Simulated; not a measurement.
## Molecular dynamics, with input and output: HfHBrCl2F2 (part 1 of 3)

- system: HfHBrCl2F2
- method: RKS B3LYP-D4/def2-SVP

It belongs to a series of runs on one base structure; here: dynamics from the highest image of the converged band. Figures and captions count atoms from 1; the log counts them from 0 in places.

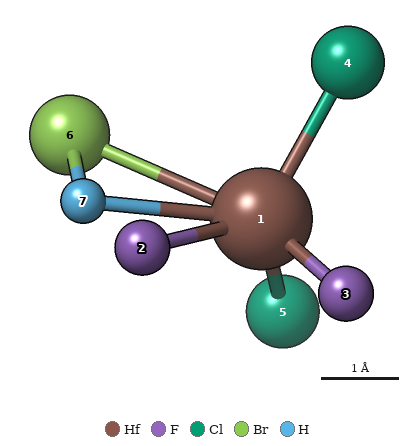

**Figure 1.** The structure as given in the input (ball-and-stick view, seen at a tilt; atoms are numbered from 1 in the order of the input). Sticks mark near contacts.

## Input
```yaml
crystal:
  periodic: [false, false, false]
  atoms:
    - { symbol: Hf, position_ang: [-0.338813, -7.2e-05, -0.017653] }
    - { symbol: F, position_ang: [-0.088001, 0.001028, 2.0668] }
    - { symbol: F, position_ang: [1.555391, -0.000541, -0.123193] }
    - { symbol: Cl, position_ang: [-0.855964, 1.932395, -1.231671] }
    - { symbol: Cl, position_ang: [-0.856164, -1.931995, -1.232548] }
    - { symbol: Br, position_ang: [-2.767347, -0.001209, 1.457552] }
    - { symbol: H, position_ang: [-1.290301, 0.000394, 2.222011] }
basis:
  gaussian: { orbitals: def2-SVP }
hamiltonian:
  xc: b3lyp
  dispersion: d4
md:
  timestep: 0.5
  n_steps: 200
  ensemble: nve
  temperature: 300.0
  initial_velocities: maxwell_boltzmann
  seed: 3534
```

Launch command:
```bash
dft run input.yaml --threads 4 --pin off --max-ram 5120MiB --backend cpu --events-out ev --progress --plain --runs-dir out
```

## The program's output
```
Engine: dft, x86_64-unknown-linux-gnu
Functional definition: B3LYP
  parameter a0 = 0.2
  parameter ax = 0.72
  parameter ac = 0.81
  exchange = (1 - a0 - ax)*slater_x + ax*b88_x + a0*exact_x
  correlation = (1 - ac)*vwn_rpa_c + ac*lyp_c
1350 factors; integrals over basis functions are off by at most 4.1e-4 eV
mean field evaluation 1: about -101834.3376 eV, gradient 4.9e1 eV
mean field evaluation 2: about -101802.9333 eV, gradient 1.5e2 eV
mean field evaluation 4: about -101838.5399 eV, gradient 9.1e0 eV
mean field evaluation 8: about -101838.7015 eV, gradient 3.8e-1 eV
mean field evaluation 16: about -101838.7018 eV, gradient 2.7e-5 eV
mean field -101838.70184447 eV, -3742.5032640328 hartree, gradient 2.7e-5 eV, S^2 0.000000; 0 other end points of the search recorded, 0 dependent functions left out
the calculation of the forces begins
reference -101838.70217373 eV, -3742.5032761331 hartree; 50, 50 occupied and 83, 83 virtual orbitals, 1350 factors
md step     0: t =     0.00 fs  T =   300.0 K  F+E_penalty+E_count = -101839.06547267 eV  E_kin = 0.193890 eV  conserved = -101838.87158267 eV  (29 SCF iters)
these checks for a lower state are left out or cut short: starts, cluster_reference, orbital_swaps, neighbouring_geometries, increment
1350 factors; integrals over basis functions are off by at most 4.1e-4 eV
mean field -101838.70061841 eV, -3742.5032189761 hartree, gradient 1.2e-5 eV, S^2 0.000000; 0 other end points of the search recorded, 0 dependent functions left out
the calculation of the forces begins
reference -101838.70094773 eV, -3742.5032310784 hartree; 50, 50 occupied and 83, 83 virtual orbitals, 1350 factors
md step     1: t =     0.50 fs  T =   298.0 K  F+E_penalty+E_count = -101839.06420967 eV  E_kin = 0.192620 eV  conserved = -101838.87158918 eV  (34 SCF iters, 3 dispersion substeps)
[... from here on the SCF iterations and repeated set-up lines of each step are left out, up to the last step ...]
md step     2: t =     1.00 fs  T =   292.0 K  F+E_penalty+E_count = -101839.06031823 eV  E_kin = 0.188730 eV  conserved = -101838.87158787 eV  (34 SCF iters, 3 dispersion substeps)
md step     3: t =     1.50 fs  T =   282.0 K  F+E_penalty+E_count = -101839.05386033 eV  E_kin = 0.182282 eV  conserved = -101838.87157851 eV  (34 SCF iters, 3 dispersion substeps)
md step     4: t =     2.00 fs  T =   268.4 K  F+E_penalty+E_count = -101839.04503105 eV  E_kin = 0.173470 eV  conserved = -101838.87156065 eV  (34 SCF iters, 3 dispersion substeps)
md step     5: t =     2.50 fs  T =   251.6 K  F+E_penalty+E_count = -101839.03416395 eV  E_kin = 0.162630 eV  conserved = -101838.87153361 eV  (34 SCF iters, 3 dispersion substeps)
md step     6: t =     3.00 fs  T =   232.5 K  F+E_penalty+E_count = -101839.02173345 eV  E_kin = 0.150235 eV  conserved = -101838.87149841 eV  (34 SCF iters, 3 dispersion substeps)
md step     7: t =     3.50 fs  T =   211.8 K  F+E_penalty+E_count = -101839.00834531 eV  E_kin = 0.136889 eV  conserved = -101838.87145582 eV  (34 SCF iters, 3 dispersion substeps)
md step     8: t =     4.00 fs  T =   190.8 K  F+E_penalty+E_count = -101838.99471774 eV  E_kin = 0.123310 eV  conserved = -101838.87140762 eV  (33 SCF iters, 3 dispersion substeps)
md step     9: t =     4.50 fs  T =   170.6 K  F+E_penalty+E_count = -101838.98164639 eV  E_kin = 0.110289 eV  conserved = -101838.87135778 eV  (34 SCF iters, 3 dispersion substeps)
md step    10: t =     5.00 fs  T =   152.6 K  F+E_penalty+E_count = -101838.96994739 eV  E_kin = 0.098637 eV  conserved = -101838.87131049 eV  (34 SCF iters, 3 dispersion substeps)
md step    11: t =     5.50 fs  T =   137.9 K  F+E_penalty+E_count = -101838.96038659 eV  E_kin = 0.089116 eV  conserved = -101838.87127096 eV  (34 SCF iters, 3 dispersion substeps)
md step    12: t =     6.00 fs  T =   127.4 K  F+E_penalty+E_count = -101838.95359766 eV  E_kin = 0.082353 eV  conserved = -101838.87124430 eV  (34 SCF iters, 3 dispersion substeps)
md step    13: t =     6.50 fs  T =   121.9 K  F+E_penalty+E_count = -101838.95000366 eV  E_kin = 0.078769 eV  conserved = -101838.87123445 eV  (34 SCF iters, 3 dispersion substeps)
md step    14: t =     7.00 fs  T =   121.5 K  F+E_penalty+E_count = -101838.94975731 eV  E_kin = 0.078514 eV  conserved = -101838.87124328 eV  (35 SCF iters, 3 dispersion substeps)
md step    15: t =     7.50 fs  T =   126.0 K  F+E_penalty+E_count = -101838.95271408 eV  E_kin = 0.081444 eV  conserved = -101838.87127000 eV  (35 SCF iters, 3 dispersion substeps)
md step    16: t =     8.00 fs  T =   134.8 K  F+E_penalty+E_count = -101838.95844534 eV  E_kin = 0.087134 eV  conserved = -101838.87131108 eV  (35 SCF iters, 3 dispersion substeps)
md step    17: t =     8.50 fs  T =   146.9 K  F+E_penalty+E_count = -101838.96629117 eV  E_kin = 0.094929 eV  conserved = -101838.87136175 eV  (30 SCF iters, 3 dispersion substeps)
md step    18: t =     9.00 fs  T =   161.0 K  F+E_penalty+E_count = -101838.97543946 eV  E_kin = 0.104024 eV  conserved = -101838.87141581 eV  (34 SCF iters, 3 dispersion substeps)
md step    19: t =     9.50 fs  T =   175.7 K  F+E_penalty+E_count = -101838.98501984 eV  E_kin = 0.113552 eV  conserved = -101838.87146770 eV  (34 SCF iters, 3 dispersion substeps)
md step    20: t =    10.00 fs  T =   189.8 K  F+E_penalty+E_count = -101838.99419235 eV  E_kin = 0.122680 eV  conserved = -101838.87151212 eV  (34 SCF iters, 3 dispersion substeps)
md step    21: t =    10.50 fs  T =   202.2 K  F+E_penalty+E_count = -101839.00222354 eV  E_kin = 0.130677 eV  conserved = -101838.87154611 eV  (33 SCF iters, 3 dispersion substeps)
md step    22: t =    11.00 fs  T =   211.9 K  F+E_penalty+E_count = -101839.00853838 eV  E_kin = 0.136970 eV  conserved = -101838.87156819 eV  (34 SCF iters, 3 dispersion substeps)
md step    23: t =    11.50 fs  T =   218.4 K  F+E_penalty+E_count = -101839.01274971 eV  E_kin = 0.141173 eV  conserved = -101838.87157702 eV  (34 SCF iters, 3 dispersion substeps)
md step    24: t =    12.00 fs  T =   221.4 K  F+E_penalty+E_count = -101839.01467115 eV  E_kin = 0.143098 eV  conserved = -101838.87157355 eV  (34 SCF iters, 3 dispersion substeps)
md step    25: t =    12.50 fs  T =   220.9 K  F+E_penalty+E_count = -101839.01431048 eV  E_kin = 0.142751 eV  conserved = -101838.87155903 eV  (35 SCF iters, 3 dispersion substeps)
md step    26: t =    13.00 fs  T =   217.1 K  F+E_penalty+E_count = -101839.01185326 eV  E_kin = 0.140319 eV  conserved = -101838.87153432 eV  (34 SCF iters, 3 dispersion substeps)
md step    27: t =    13.50 fs  T =   210.6 K  F+E_penalty+E_count = -101839.00764154 eV  E_kin = 0.136139 eV  conserved = -101838.87150224 eV  (34 SCF iters, 3 dispersion substeps)
md step    28: t =    14.00 fs  T =   202.2 K  F+E_penalty+E_count = -101839.00214197 eV  E_kin = 0.130678 eV  conserved = -101838.87146446 eV  (34 SCF iters, 3 dispersion substeps)
md step    29: t =    14.50 fs  T =   192.6 K  F+E_penalty+E_count = -101838.99591553 eV  E_kin = 0.124492 eV  conserved = -101838.87142342 eV  (34 SCF iters, 3 dispersion substeps)
md step    30: t =    15.00 fs  T =   182.9 K  F+E_penalty+E_count = -101838.98958217 eV  E_kin = 0.118201 eV  conserved = -101838.87138162 eV  (34 SCF iters, 3 dispersion substeps)
md step    31: t =    15.50 fs  T =   174.0 K  F+E_penalty+E_count = -101838.98378331 eV  E_kin = 0.112442 eV  conserved = -101838.87134092 eV  (33 SCF iters, 3 dispersion substeps)
md step    32: t =    16.00 fs  T =   166.9 K  F+E_penalty+E_count = -101838.97914434 eV  E_kin = 0.107840 eV  conserved = -101838.87130437 eV  (33 SCF iters, 3 dispersion substeps)
md step    33: t =    16.50 fs  T =   162.4 K  F+E_penalty+E_count = -101838.97623108 eV  E_kin = 0.104956 eV  conserved = -101838.87127502 eV  (33 SCF iters, 3 dispersion substeps)
md step    34: t =    17.00 fs  T =   161.3 K  F+E_penalty+E_count = -101838.97550328 eV  E_kin = 0.104247 eV  conserved = -101838.87125639 eV  (34 SCF iters, 3 dispersion substeps)
md step    35: t =    17.50 fs  T =   164.0 K  F+E_penalty+E_count = -101838.97726064 eV  E_kin = 0.106008 eV  conserved = -101838.87125225 eV  (30 SCF iters, 3 dispersion substeps)
md step    36: t =    18.00 fs  T =   170.7 K  F+E_penalty+E_count = -101838.98158071 eV  E_kin = 0.110312 eV  conserved = -101838.87126829 eV  (34 SCF iters, 3 dispersion substeps)
md step    37: t =    18.50 fs  T =   180.9 K  F+E_penalty+E_count = -101838.98824379 eV  E_kin = 0.116932 eV  conserved = -101838.87131161 eV  (34 SCF iters, 3 dispersion substeps)
md step    38: t =    19.00 fs  T =   193.8 K  F+E_penalty+E_count = -101838.99664665 eV  E_kin = 0.125259 eV  conserved = -101838.87138777 eV  (34 SCF iters, 3 dispersion substeps)
md step    39: t =    19.50 fs  T =   207.7 K  F+E_penalty+E_count = -101839.00572349 eV  E_kin = 0.134222 eV  conserved = -101838.87150173 eV  (34 SCF iters, 3 dispersion substeps)
md step    40: t =    20.00 fs  T =   220.1 K  F+E_penalty+E_count = -101839.01389947 eV  E_kin = 0.142248 eV  conserved = -101838.87165144 eV  (34 SCF iters, 3 dispersion substeps)
md step    41: t =    20.50 fs  T =   228.0 K  F+E_penalty+E_count = -101839.01915122 eV  E_kin = 0.147330 eV  conserved = -101838.87182132 eV  (34 SCF iters, 3 dispersion substeps)
md step    42: t =    21.00 fs  T =   227.9 K  F+E_penalty+E_count = -101839.01927850 eV  E_kin = 0.147305 eV  conserved = -101838.87197303 eV  (34 SCF iters, 3 dispersion substeps)
md step    43: t =    21.50 fs  T =   217.3 K  F+E_penalty+E_count = -101839.01250700 eV  E_kin = 0.140465 eV  conserved = -101838.87204227 eV  (34 SCF iters, 3 dispersion substeps)
md step    44: t =    22.00 fs  T =   195.7 K  F+E_penalty+E_count = -101838.99844115 eV  E_kin = 0.126486 eV  conserved = -101838.87195511 eV  (34 SCF iters, 3 dispersion substeps)
md step    45: t =    22.50 fs  T =   166.2 K  F+E_penalty+E_count = -101838.97909008 eV  E_kin = 0.107414 eV  conserved = -101838.87167560 eV  (34 SCF iters, 3 dispersion substeps)
md step    46: t =    23.00 fs  T =   136.1 K  F+E_penalty+E_count = -101838.95925896 eV  E_kin = 0.087991 eV  conserved = -101838.87126820 eV  (34 SCF iters, 3 dispersion substeps)
md step    47: t =    23.50 fs  T =   115.3 K  F+E_penalty+E_count = -101838.94545172 eV  E_kin = 0.074540 eV  conserved = -101838.87091152 eV  (34 SCF iters, 3 dispersion substeps)
md step    48: t =    24.00 fs  T =   112.0 K  F+E_penalty+E_count = -101838.94318036 eV  E_kin = 0.072376 eV  conserved = -101838.87080444 eV  (34 SCF iters, 3 dispersion substeps)
md step    49: t =    24.50 fs  T =   128.5 K  F+E_penalty+E_count = -101838.95407724 eV  E_kin = 0.083063 eV  conserved = -101838.87101378 eV  (34 SCF iters, 3 dispersion substeps)
md step    50: t =    25.00 fs  T =   160.2 K  F+E_penalty+E_count = -101838.97493820 eV  E_kin = 0.103521 eV  conserved = -101838.87141716 eV  (34 SCF iters, 3 dispersion substeps)
md step    51: t =    25.50 fs  T =   197.5 K  F+E_penalty+E_count = -101838.99948202 eV  E_kin = 0.127675 eV  conserved = -101838.87180655 eV  (34 SCF iters, 3 dispersion substeps)
md step    52: t =    26.00 fs  T =   231.1 K  F+E_penalty+E_count = -101839.02140236 eV  E_kin = 0.149367 eV  conserved = -101838.87203499 eV  (34 SCF iters, 3 dispersion substeps)
md step    53: t =    26.50 fs  T =   254.6 K  F+E_penalty+E_count = -101839.03662635 eV  E_kin = 0.164551 eV  conserved = -101838.87207554 eV  (30 SCF iters, 3 dispersion substeps)
md step    54: t =    27.00 fs  T =   266.0 K  F+E_penalty+E_count = -101839.04387263 eV  E_kin = 0.171891 eV  conserved = -101838.87198209 eV  (34 SCF iters, 3 dispersion substeps)
md step    55: t =    27.50 fs  T =   266.4 K  F+E_penalty+E_count = -101839.04397254 eV  E_kin = 0.172145 eV  conserved = -101838.87182781 eV  (34 SCF iters, 3 dispersion substeps)
md step    56: t =    28.00 fs  T =   258.6 K  F+E_penalty+E_count = -101839.03882511 eV  E_kin = 0.167157 eV  conserved = -101838.87166846 eV  (34 SCF iters, 3 dispersion substeps)
md step    57: t =    28.50 fs  T =   246.0 K  F+E_penalty+E_count = -101839.03055383 eV  E_kin = 0.159020 eV  conserved = -101838.87153376 eV  (34 SCF iters, 3 dispersion substeps)
md step    58: t =    29.00 fs  T =   231.5 K  F+E_penalty+E_count = -101839.02102488 eV  E_kin = 0.149591 eV  conserved = -101838.87143391 eV  (35 SCF iters, 3 dispersion substeps)
md step    59: t =    29.50 fs  T =   217.1 K  F+E_penalty+E_count = -101839.01165775 eV  E_kin = 0.140290 eV  conserved = -101838.87136773 eV  (34 SCF iters, 3 dispersion substeps)
md step    60: t =    30.00 fs  T =   204.4 K  F+E_penalty+E_count = -101839.00340931 eV  E_kin = 0.132080 eV  conserved = -101838.87132954 eV  (34 SCF iters, 3 dispersion substeps)
md step    61: t =    30.50 fs  T =   194.2 K  F+E_penalty+E_count = -101838.99683557 eV  E_kin = 0.125523 eV  conserved = -101838.87131285 eV  (34 SCF iters, 3 dispersion substeps)
md step    62: t =    31.00 fs  T =   187.0 K  F+E_penalty+E_count = -101838.99217664 eV  E_kin = 0.120864 eV  conserved = -101838.87131268 eV  (33 SCF iters, 3 dispersion substeps)
md step    63: t =    31.50 fs  T =   182.8 K  F+E_penalty+E_count = -101838.98943509 eV  E_kin = 0.118112 eV  conserved = -101838.87132278 eV  (33 SCF iters, 3 dispersion substeps)
md step    64: t =    32.00 fs  T =   181.2 K  F+E_penalty+E_count = -101838.98845088 eV  E_kin = 0.117110 eV  conserved = -101838.87134062 eV  (33 SCF iters, 3 dispersion substeps)
md step    65: t =    32.50 fs  T =   181.9 K  F+E_penalty+E_count = -101838.98895277 eV  E_kin = 0.117591 eV  conserved = -101838.87136151 eV  (33 SCF iters, 3 dispersion substeps)
md step    66: t =    33.00 fs  T =   184.5 K  F+E_penalty+E_count = -101838.99061115 eV  E_kin = 0.119227 eV  conserved = -101838.87138402 eV  (33 SCF iters, 3 dispersion substeps)
md step    67: t =    33.50 fs  T =   188.3 K  F+E_penalty+E_count = -101838.99307261 eV  E_kin = 0.121667 eV  conserved = -101838.87140551 eV  (33 SCF iters, 3 dispersion substeps)
md step    68: t =    34.00 fs  T =   192.7 K  F+E_penalty+E_count = -101838.99599418 eV  E_kin = 0.124570 eV  conserved = -101838.87142468 eV  (33 SCF iters, 3 dispersion substeps)
md step    69: t =    34.50 fs  T =   197.5 K  F+E_penalty+E_count = -101838.99906733 eV  E_kin = 0.127627 eV  conserved = -101838.87144040 eV  (33 SCF iters, 3 dispersion substeps)
md step    70: t =    35.00 fs  T =   202.0 K  F+E_penalty+E_count = -101839.00203676 eV  E_kin = 0.130585 eV  conserved = -101838.87145198 eV  (33 SCF iters, 3 dispersion substeps)
md step    71: t =    35.50 fs  T =   206.2 K  F+E_penalty+E_count = -101839.00471162 eV  E_kin = 0.133252 eV  conserved = -101838.87145921 eV  (30 SCF iters, 3 dispersion substeps)
md step    72: t =    36.00 fs  T =   209.7 K  F+E_penalty+E_count = -101839.00696928 eV  E_kin = 0.135507 eV  conserved = -101838.87146238 eV  (33 SCF iters, 3 dispersion substeps)
md step    73: t =    36.50 fs  T =   212.4 K  F+E_penalty+E_count = -101839.00875142 eV  E_kin = 0.137289 eV  conserved = -101838.87146224 eV  (33 SCF iters, 3 dispersion substeps)
md step    74: t =    37.00 fs  T =   214.4 K  F+E_penalty+E_count = -101839.01005289 eV  E_kin = 0.138594 eV  conserved = -101838.87145932 eV  (33 SCF iters, 3 dispersion substeps)
md step    75: t =    37.50 fs  T =   215.8 K  F+E_penalty+E_count = -101839.01090920 eV  E_kin = 0.139453 eV  conserved = -101838.87145638 eV  (33 SCF iters, 3 dispersion substeps)
md step    76: t =    38.00 fs  T =   216.5 K  F+E_penalty+E_count = -101839.01137507 eV  E_kin = 0.139921 eV  conserved = -101838.87145401 eV  (34 SCF iters, 3 dispersion substeps)
md step    77: t =    38.50 fs  T =   216.7 K  F+E_penalty+E_count = -101839.01151171 eV  E_kin = 0.140058 eV  conserved = -101838.87145390 eV  (34 SCF iters, 3 dispersion substeps)
md step    78: t =    39.00 fs  T =   216.5 K  F+E_penalty+E_count = -101839.01137383 eV  E_kin = 0.139917 eV  conserved = -101838.87145732 eV  (34 SCF iters, 3 dispersion substeps)
md step    79: t =    39.50 fs  T =   215.9 K  F+E_penalty+E_count = -101839.01100348 eV  E_kin = 0.139539 eV  conserved = -101838.87146482 eV  (35 SCF iters, 3 dispersion substeps)
md step    80: t =    40.00 fs  T =   215.0 K  F+E_penalty+E_count = -101839.01043078 eV  E_kin = 0.138955 eV  conserved = -101838.87147544 eV  (35 SCF iters, 3 dispersion substeps)
md step    81: t =    40.50 fs  T =   213.8 K  F+E_penalty+E_count = -101839.00968772 eV  E_kin = 0.138202 eV  conserved = -101838.87148557 eV  (34 SCF iters, 3 dispersion substeps)
md step    82: t =    41.00 fs  T =   212.5 K  F+E_penalty+E_count = -101839.00884899 eV  E_kin = 0.137361 eV  conserved = -101838.87148777 eV  (34 SCF iters, 3 dispersion substeps)
md step    83: t =    41.50 fs  T =   211.4 K  F+E_penalty+E_count = -101839.00811611 eV  E_kin = 0.136643 eV  conserved = -101838.87147271 eV  (34 SCF iters, 3 dispersion substeps)
md step    84: t =    42.00 fs  T =   211.2 K  F+E_penalty+E_count = -101839.00793275 eV  E_kin = 0.136502 eV  conserved = -101838.87143114 eV  (34 SCF iters, 3 dispersion substeps)
md step    85: t =    42.50 fs  T =   213.1 K  F+E_penalty+E_count = -101839.00908231 eV  E_kin = 0.137720 eV  conserved = -101838.87136246 eV  (34 SCF iters, 3 dispersion substeps)
md step    86: t =    43.00 fs  T =   218.8 K  F+E_penalty+E_count = -101839.01266117 eV  E_kin = 0.141378 eV  conserved = -101838.87128277 eV  (34 SCF iters, 3 dispersion substeps)
```

Timing: the B3LYP-D4/def2-SVP dynamics run behind this (7 atoms in its input) needed 15 min of wall time on 4 threads of Intel Xeon Platinum 8259CL (Skylake/Cascade Lake), with a peak memory of 0.44 GiB. The host was shared, and the program was a development build.
